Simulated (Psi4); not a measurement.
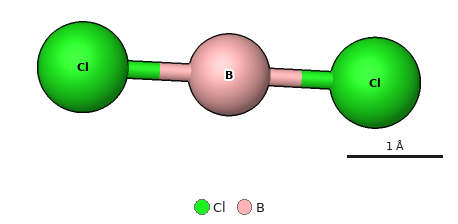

**Figure 1.** The structure as given in the input (ball-and-stick view, seen at an oblique angle). Bond lengths as drawn: B–Cl 1.57 Å.

Run report: BCl₂ (charge +1), field calculation

BCl₂, charge +1, SMILES Cl[B+]Cl, computed with SCS-MP2/def2-TZVPPD, RHF, in an applied electric field (Psi4 1.11).

The geometry comes from this level: GFN2-xTB.

**Input (calc.py)**
```python
import psi4

psi4.set_memory('1600 MB')
psi4.set_num_threads(1)
psi4.core.set_output_file('bcl2.out', False)

mol = psi4.geometry("""
1 1
Cl    -1.238380     0.766480    -0.591300
B      0.000740     0.001360     0.000550
Cl     1.237640    -0.767840     0.590740
symmetry c1
no_reorient
no_com
""")

options = {'basis': 'def2-TZVPPD', 'scf_type': 'df', 'freeze_core': True, 'mp2_type': 'df', 'perturb_h': True, 'perturb_with': 'dipole', 'perturb_dipole': [0.02, 0.0, 0.0]}
psi4.set_options(options)

energy_value = psi4.energy("scs-mp2")
print(f'total energy {energy_value:.8f} hartree = {energy_value * 27.211386:.5f} eV')
for k, v in sorted(psi4.core.scalar_variables().items()):
    print(f'{k:45s} {v:18.10f}')
```

Launch command:
```bash
python calc.py
```

**Output**
```
=> Loading Basis Set <=

    Name: DEF2-TZVPPD
    Role: ORBITAL
    Keyword: BASIS

         ---------------------------------------------------------
                                   SCF
                              RHF Reference
                        1 Threads,   1525 MiB Core
         ---------------------------------------------------------

  ==> Geometry <==

    Molecular point group: c1
    Full point group: C1

    Geometry (in Angstrom), charge = 1, multiplicity = 1:

       Center              X                  Y                   Z               Mass
    ------------   -----------------  -----------------  -----------------  -----------------
         CL          -1.238380000000     0.766480000000    -0.591300000000    34.968852682000
         B            0.000740000000     0.001360000000     0.000550000000    11.009305360000
         CL           1.237640000000    -0.767840000000     0.590740000000    34.968852682000

  Running in c1 symmetry.

  Rotational constants: A = 219928.99656  B =      0.09757  C =      0.09757 [cm^-1]
  Rotational constants: A = 6593305446.52836  B =   2924.95762  C =   2924.95632 [MHz]
  Nuclear repulsion =  105.883186247870725

  Charge       = 1
  Multiplicity = 1
  Electrons    = 38
  Nalpha       = 19
  Nbeta        = 19

  ==> Algorithm <==

  SCF Algorithm Type is DF.
  DIIS enabled.
  MOM disabled.
  Fractional occupation disabled.
  Guess Type is SAD.
  Energy threshold   = 1.00e-08
  Density threshold  = 1.00e-08
  Integral threshold = 1.00e-12

  ==> Primary Basis <==

  Basis Set: DEF2-TZVPPD
    Blend: DEF2-TZVPPD
    Number of shells: 47
    Number of basis functions: 139
    Number of Cartesian functions: 159
    Spherical Harmonics?: true
    Max angular momentum: 3

   => Loading Basis Set <=

    Name: (DEF2-TZVPPD AUX)
    Role: JKFIT
    Keyword: DF_BASIS_SCF

  ==> Integral Setup <==

  DFHelper Memory: AOs need 0.051 GiB; user supplied 1.118 GiB.
  SCF_SUBTYPE=INCORE selected. In-core MEM_DF algorithm will be used.
  Using in-core AOs.

  ==> MemDFJK: Density-Fitted J/K Matrices <==

    J tasked:                   Yes
    K tasked:                   Yes
    wK tasked:                   No
    Memory [MiB]:              1144
    Algorithm:                 Core
    Schwarz Cutoff:           1E-12
    Mask sparsity (%):       2.5465
    Fitting Condition:        1E-10

   => Auxiliary Basis Set <=

  Basis Set: (DEF2-TZVPPD AUX)
    Blend: DEF2-UNIVERSAL-JKFIT
    Number of shells: 101
    Number of basis functions: 331
    Number of Cartesian functions: 399
    Spherical Harmonics?: true
    Max angular momentum: 4

  Perturbing V by 0.020000 mu(x).
  Minimum eigenvalue in the overlap matrix is 1.1736128869E-04.
  Reciprocal condition number of the overlap matrix is 1.7380452276E-05.
    Using symmetric orthogonalization.

  ==> Pre-Iterations <==

  SCF Guess: Superposition of Atomic Densities via on-the-fly atomic UHF (no occupation information).

   -------------------------
    Irrep   Nso     Nmo
   -------------------------
     A        139     139
   -------------------------
    Total     139     139
   -------------------------

  ==> Iterations <==

                           Total Energy        Delta E     RMS |[F,P]|

   @DF-RHF iter SAD:  -943.74564472170664   -9.43746e+02   0.00000e+00
   @DF-RHF iter   1:  -943.44809169407745    2.97553e-01   1.79952e-03 ADIIS/DIIS
   @DF-RHF iter   2:  -943.47311901879755   -2.50273e-02   7.76852e-04 ADIIS/DIIS
   @DF-RHF iter   3:  -943.47848944855571   -5.37043e-03   2.47076e-04 ADIIS/DIIS
   @DF-RHF iter   4:  -943.47906924453559   -5.79796e-04   5.51905e-05 DIIS
   @DF-RHF iter   5:  -943.47915061027334   -8.13657e-05   2.02413e-05 DIIS
   @DF-RHF iter   6:  -943.47915910849520   -8.49822e-06   5.69551e-06 DIIS
   @DF-RHF iter   7:  -943.47915998484450   -8.76349e-07   7.11908e-07 DIIS
   @DF-RHF iter   8:  -943.47915999302154   -8.17704e-09   1.42190e-07 DIIS
   @DF-RHF iter   9:  -943.47915999324914   -2.27601e-10   3.15321e-08 DIIS
   @DF-RHF iter  10:  -943.47915999326426   -1.51203e-11   8.53871e-09 DIIS
  Energy and wave function converged.

  ==> Post-Iterations <==

    Orbital Energies [Eh]
    ---------------------

    Doubly Occupied:

       1A   -105.159545     2A   -105.129037     3A    -10.890831
       4A    -10.856532     5A     -8.357861     6A     -8.355897
       7A     -8.355895     8A     -8.323108     9A     -8.321200
      10A     -8.321198    11A     -8.023756    12A     -1.463747
      13A     -1.414866    14A     -0.959585    15A     -0.886895
      16A     -0.823206    17A     -0.823199    18A     -0.739986
      19A     -0.739923

    Virtual:

      20A     -0.193201    21A     -0.157489    22A     -0.156976
      23A     -0.126549    24A     -0.113017    25A     -0.096379
      26A     -0.039670    27A     -0.023122    28A     -0.021371
      29A     -0.010189    30A      0.010152    31A      0.013690
      32A      0.028777    33A      0.052392    34A      0.065359
      35A      0.077639    36A      0.088819    37A      0.103515
      38A      0.107282    39A      0.140669    40A      0.141728
      41A      0.161677    42A      0.165811    43A      0.186519
      44A      0.186585    45A      0.192794    46A      0.199877
      47A      0.242343    48A      0.247090    49A      0.284095
      50A      0.317074    51A      0.389079    52A      0.401054
      53A      0.401058    54A      0.442426    55A      0.443663
      56A      0.477531    57A      0.528819    58A      0.528822
      59A      0.556181    60A      0.557978    61A      0.606956
      62A      0.629169    63A      0.633001    64A      0.639387
      65A      0.639627    66A      0.643410    67A      0.644336
      68A      0.746748    69A      0.839549    70A      0.965207
      71A      0.965567    72A      1.064075    73A      1.096626
      74A      1.097371    75A      1.118486    76A      1.218266
      77A      1.386031    78A      1.437851    79A      1.576152
      80A      1.576152    81A      1.580135    82A      1.580135
      83A      1.723702    84A      1.723757    85A      1.797033
      86A      1.797033    87A      1.819747    88A      1.819840
      89A      1.939515    90A      1.946113    91A      1.946113
      92A      2.020341    93A      2.020341    94A      2.023829
      95A      2.106794    96A      2.106794    97A      2.182489
      98A      2.182489    99A      2.186661   100A      2.186710
     101A      2.247363   102A      2.247363   103A      2.313408
     104A      2.313421   105A      2.455212   106A      2.455303
     107A      2.521026   108A      2.521070   109A      2.564776
     110A      2.603866   111A      2.673596   112A      2.719101
     113A      2.719101   114A      3.080617   115A      3.169162
     116A      3.169171   117A      3.395242   118A      3.395282
     119A      3.866851   120A      3.973991   121A      8.434955
     122A      8.434955   123A      8.484196   124A      8.484196
     125A      8.559536   126A      8.559558   127A      8.602946
     128A      8.602969   129A      8.652181   130A      8.725503
     131A     11.327145   132A     11.327155   133A     11.421867
     134A     11.421880   135A     11.975215   136A     12.289990
     137A     15.361861   138A     26.310268   139A     26.550102

    Final Occupation by Irrep:
              A
    DOCC [    19 ]
    NA   [    19 ]
    NB   [    19 ]

  @DF-RHF Final Energy:  -943.47915999326426

   => Energetics <=

    Nuclear Repulsion Energy =            105.8831862478707251
    One-Electron Energy =               -1502.8321589352474348
    Two-Electron Energy =                 453.4698126941124201
    Total Energy =                       -943.4791599932642612

Computation Completed

Properties will be evaluated at   0.000000,   0.000000,   0.000000 [a0]

Properties computed using the SCF density matrix

 Multipole Moments:

 ------------------------------------------------------------------------------------
     Multipole            Electronic (a.u.)      Nuclear  (a.u.)        Total (a.u.)
 ------------------------------------------------------------------------------------

 L = 1.  Multiply by 2.5417464519 to convert [e a0] to [Debye]
 Dipole X            :         -0.7417741           -0.0167808           -0.7585549
 Dipole Y            :          0.2025925           -0.0308403            0.1717522
 Dipole Z            :         -0.1183425           -0.0127934           -0.1311359
 Magnitude           :                                                    0.7887338

 ------------------------------------------------------------------------------------

	total time  =          0 seconds =       0.00 minutes
 MINTS: Wrapper to libmints.

   Calculation information:
      Number of threads:                 1
      Number of atoms:                   3
      Number of AO shells:              47
      Number of SO shells:              47
      Number of primitives:             82
      Number of atomic orbitals:       159
      Number of basis functions:       139

      Number of irreps:                  1
      Integral cutoff                 1.00e-12
      Number of functions per irrep: [ 139 ]

 OEINTS: Overlap, kinetic, potential, dipole, and quadrupole integrals
         stored in file 35.

      Computing two-electron integrals...done
      Computed 41310531 non-zero two-electron integrals.
        Stored in file 33.

  Module OCC Options:
  ----------------------------------------------------------------------------
  ACTIVE                        => (empty)
  BASIS_RELATIVISTIC            => (empty)
  BENCH                         => (empty)
  CACHELEVEL                    => (empty)
  CCL_ENERGY                    => (empty)
  CC_MAXITER                    => (empty)
  CC_TYPE                       => (empty)
  CEPA_OS_SCALE                 => (empty)
  CEPA_SOS_SCALE                => (empty)
  CEPA_SS_SCALE                 => (empty)
  CEPA_TYPE                     => (empty)
  CI_TYPE                       => (empty)
  CUBEPROP_BASIS_FUNCTIONS      => (empty)
  CUBEPROP_FILEPATH             => (empty)
  CUBEPROP_ISOCONTOUR_THRESHOLD => (empty)
  CUBEPROP_ORBITALS             => (empty)
  CUBEPROP_TASKS                => (empty)
  CUBIC_BASIS_TOLERANCE         => (empty)
  CUBIC_BLOCK_MAX_POINTS        => (empty)
  CUBIC_GRID_OVERAGE            => (empty)
  CUBIC_GRID_SPACING            => (empty)
  CUTOFF                        => (empty)
  DDX                           => (empty)
  DEBUG                         => (empty)
  DERTYPE                       => (empty)
  DF_BASIS_CC                   => (empty)
  DIE_IF_NOT_CONVERGED          => (empty)
  DIIS_MAX_VECS                 => (empty)
  DIIS_MIN_VECS                 => (empty)
  DKH_ORDER                     => (empty)
  DOCC                          => (empty)
  DO_DIIS                       => (empty)
  DO_LEVEL_SHIFT                => (empty)
  DO_SCS                        => (empty)
  DO_SOS                        => (empty)
  E3_SCALE                      => (empty)
  EA_POLES                      => (empty)
  EKT_EA                        => (empty)
  EKT_IP                        => (empty)
  EP_EA_POLES                   => (empty)
  EP_IP_POLES                   => (empty)
  EP_MAXITER                    => (empty)
  EXTERNAL_POTENTIAL_SYMMETRY   => (empty)
  E_CONVERGENCE                 => 1e-06           !
  FREEZE_CORE                   => 1               !
  FREEZE_CORE_POLICY            => (empty)
  FROZEN_DOCC                   => (empty)
  FROZEN_UOCC                   => (empty)
  INTEGRAL_PACKAGE              => (empty)
  IP_POLES                      => (empty)
  LEVEL_SHIFT                   => (empty)
  LITERAL_CFOUR                 => (empty)
  LS_THC_BASIS_TOLERANCE        => (empty)
  LS_THC_DF                     => (empty)
  LS_THC_PRUNING_SCHEME         => (empty)
  LS_THC_RADIAL_POINTS          => (empty)
  LS_THC_SPHERICAL_POINTS       => (empty)
  LS_THC_S_EPSILON              => (empty)
  LS_THC_WEIGHTS_TOLERANCE      => (empty)
  MAT_NUM_COLUMN_PRINT          => (empty)
  MAX_MOGRAD_CONVERGENCE        => (empty)
  MAX_RADIAL_MOMENT             => (empty)
  MBIS_D_CONVERGENCE            => (empty)
  MBIS_MAXITER                  => (empty)
  MBIS_PRUNING_SCHEME           => (empty)
  MBIS_RADIAL_POINTS            => (empty)
  MBIS_SPHERICAL_POINTS         => (empty)
  MOGRAD_DAMPING                => (empty)
  MOLDEN_WITH_VIRTUAL           => (empty)
  MO_MAXITER                    => (empty)
  MO_READ                       => (empty)
  MO_STEP_MAX                   => (empty)
  MO_WRITE                      => (empty)
  MP2_OS_SCALE                  => (empty)
  MP2_SOS_SCALE                 => (empty)
  MP2_SOS_SCALE2                => (empty)
  MP2_SS_SCALE                  => (empty)
  MP2_TYPE                      => DF              !
  MP_TYPE                       => (empty)
  NAT_ORBS                      => (empty)
  NUM_FROZEN_DOCC               => (empty)
  NUM_FROZEN_UOCC               => (empty)
  NUM_GPUS                      => (empty)
  OCC_ORBS_PRINT                => (empty)
  OEPROP                        => (empty)
  OPT_METHOD                    => (empty)
  ORBITAL_OPTIMIZER_PACKAGE     => (empty)
  ORB_OPT                       => FALSE           !
  ORB_RESP_SOLVER               => (empty)
  ORTH_TYPE                     => (empty)
  OS_SCALE                      => (empty)
  PARENT_SYMMETRY               => (empty)
  PCG_BETA_TYPE                 => (empty)
  PCG_CONVERGENCE               => (empty)
  PCG_MAXITER                   => (empty)
  PCM                           => (empty)
  PE                            => (empty)
  PRINT                         => (empty)
  PRINT_NOONS                   => (empty)
  PROPERTIES                    => (empty)
  PROPERTIES_ORIGIN             => (empty)
  PUREAM                        => (empty)
  QC_MODULE                     => (empty)
  RAS1                          => (empty)
  RAS2                          => (empty)
  RAS3                          => (empty)
  RAS4                          => (empty)
  RELATIVISTIC                  => (empty)
  RELAXED                       => (empty)
  REMP_A                        => (empty)
  RESTRICTED_DOCC               => (empty)
  RESTRICTED_UOCC               => (empty)
  RMS_MOGRAD_CONVERGENCE        => (empty)
  R_CONVERGENCE                 => (empty)
  SCF_TYPE                      => DF              !
  SCREENING                     => (empty)
  SCS_TYPE                      => (empty)
  SOCC                          => (empty)
  SOS_TYPE                      => (empty)
  SPIN_SCALE_TYPE               => SCS             !
  SS_SCALE                      => (empty)
  SYMMETRIZE                    => (empty)
  TPDM_ABCD_TYPE                => (empty)
  WFN                           => (empty)
  WFN_TYPE                      => OMP2            !
  WRITER_FILE_LABEL             => (empty)
  ZORA_BASIS_TOLERANCE          => (empty)
  ZORA_NR_DEBUG                 => (empty)
  ZORA_PRUNING_SCHEME           => (empty)
  ZORA_RADIAL_POINTS            => (empty)
  ZORA_SPHERICAL_POINTS         => (empty)

 ==============================================================================
 ==============================================================================
 ==============================================================================

                             MP2

 ==============================================================================
 ==============================================================================
 ==============================================================================

	MO spaces per irreps...

	IRREP   FC    OCC   VIR  FV
	==============================
	   A    11     8   120    0
	==============================

	Memory is   1600 MB
	Cost of iabc is    248 MB
	Cost of abcd is   1576 MB
	Switching to the incore algorithm for iabc..
	Switching to the incore algorithm for abcd..

	Computing MP2 energy using SCF MOs (Canonical MP2)...
	==============================================================================
	Nuclear Repulsion Energy (a.u.)    :   105.88318624787073
	SCF Energy (a.u.)                  :  -943.47915999326426
	REF Energy (a.u.)                  :  -943.47915999326426
	Alpha-Alpha Contribution (a.u.)    :    -0.05701655137201
	Alpha-Beta Contribution (a.u.)     :    -0.33411340322343
	Beta-Beta Contribution (a.u.)      :    -0.05701655137201
	Scaled_SS Correlation Energy (a.u.):    -0.03801103424801
	Scaled_OS Correlation Energy (a.u.):    -0.40093608386811
	SCS-MP2 Total Energy (a.u.)        :  -943.91810711138044
	SOS-MP2 Total Energy (a.u.)        :  -943.88009607713241
	SCSN-MP2 Total Energy (a.u.)       :  -943.67985825409380
	SCS-MP2-VDW Total Energy (a.u.)    :  -943.96384170076226
	SOS-PI-MP2 Total Energy (a.u.)     :  -943.94691875777710
	MP2 Correlation Energy (a.u.)      :    -0.44814650596745
	MP2 Total Energy (a.u.)            :  -943.92730649923169
	==============================================================================

	total time  =          3 seconds =       0.05 minutes
```

**Standard output**
```
total energy -943.91810711 hartree = -25685.31996 eV
CURRENT CORRELATION ENERGY                         -0.4389471181
CURRENT ENERGY                                   -943.9181071114
CURRENT REFERENCE ENERGY                         -943.4791599933
DD SOLVATION ENERGY                                 0.0000000000
HF KINETIC ENERGY                                 943.6781029918
HF POTENTIAL ENERGY                             -1887.1572629850
HF TOTAL ENERGY                                  -943.4791599933
HF VIRIAL RATIO                                     1.9997891834
MP2 CORRELATION ENERGY                             -0.4481465060
MP2 DOUBLES ENERGY                                 -0.4481465060
MP2 OPPOSITE-SPIN CORRELATION ENERGY               -0.3341134032
MP2 SAME-SPIN CORRELATION ENERGY                   -0.1140331027
MP2 SINGLES ENERGY                                  0.0000000000
MP2 TOTAL ENERGY                                 -943.9273064992
NUCLEAR REPULSION ENERGY                          105.8831862479
ONE-ELECTRON ENERGY                             -1502.8321589352
PCM POLARIZATION ENERGY                             0.0000000000
PE ENERGY                                           0.0000000000
SCF ITERATION ENERGY                             -943.4791599933
SCF ITERATIONS                                     10.0000000000
SCF TOTAL ENERGY                                 -943.4791599933
SCS(N)-MP2 CORRELATION ENERGY                      -0.2006982608
SCS(N)-MP2 TOTAL ENERGY                          -943.6798582541
SCS-MP2 CORRELATION ENERGY                         -0.4389471181
SCS-MP2 TOTAL ENERGY                             -943.9181071114
SCS-MP2-VDW CORRELATION ENERGY                     -0.4846817075
SCS-MP2-VDW TOTAL ENERGY                         -943.9638417008
SOS-MP2 CORRELATION ENERGY                         -0.4009360839
SOS-MP2 TOTAL ENERGY                             -943.8800960771
SOS-PI-MP2 CORRELATION ENERGY                      -0.4677587645
SOS-PI-MP2 TOTAL ENERGY                          -943.9469187578
TWO-ELECTRON ENERGY                               453.4698126941
```

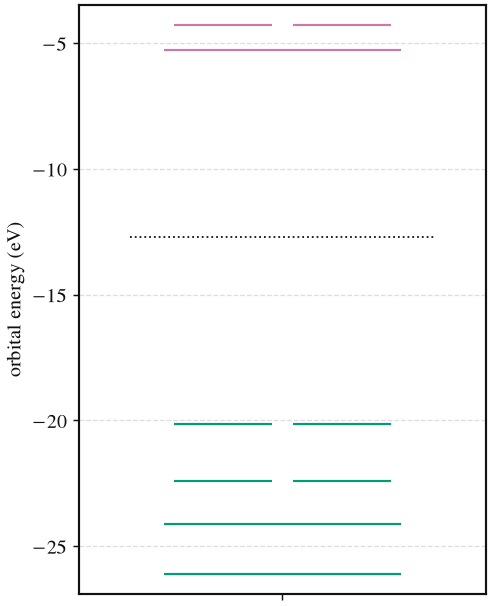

**Figure 2.** Orbital energies near the frontier (SCF reference); the dotted line parts filled from empty levels, and levels within 0.02 eV of each other stand side by side. Highest filled −20.13 eV, lowest empty −5.26 eV, 14.87 eV apart.

**Summary**

| quantity | value |
| --- | --- |
| outcome | converged |
| total energy | −943.918107 hartree |
| SCF energy | −943.479160 hartree |
| MP2 energy | −943.927306 hartree |
| correlation energy | −0.438947 hartree |
| basis functions | 139 |
| HOMO of the SCF reference | −20.13 eV |
| LUMO of the SCF reference | −5.26 eV |
| hardware | 1 thread of AMD EPYC (Zen 5), 16 GiB of memory available, shared host |
| wall time | 6.3 s |
| peak memory | 0.98 GiB |
